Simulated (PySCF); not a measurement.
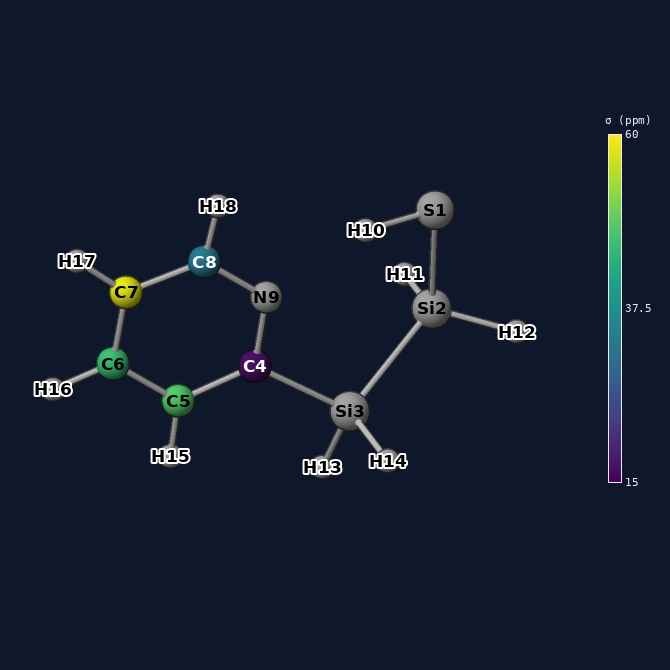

Atoms are coloured by their isotropic NMR shieldings (C only, the others grey). The geometry was computed by an optimisation with GFN2-xTB. No frequency run is at hand to confirm it as a minimum. Method: GIAO PBE0/pcSseg-1 NMR shielding, non-relativistic, gas phase (PySCF 2.14.0).

Which C atom is the most shielded (lowest chemical shift)?

Answer. C7 (58.0 ppm).

Which C atom is the least shielded (highest chemical shift)?

Answer. C4 (17.3 ppm).

How wide is the range of C shifts?

Answer. 40.7 ppm.

List the isotropic NMR shieldings of the C atoms.

```
atom  σ (ppm)
  C4     17.3
  C5     48.0
  C6     45.8
  C7     58.0
  C8     32.8
```

The geometry is semi-empirical. Around Si such bond lengths and angles can be off by a tenth of an ångström or more and by several degrees, and values that hang on the shape move with them.

The PBE0/pcSseg-1 NMR shielding run behind this (18 atoms in its input) needed 1.7 min on one thread of Arm Neoverse N1, with a peak memory of 1 GiB. The host was shared, so the time is rough.
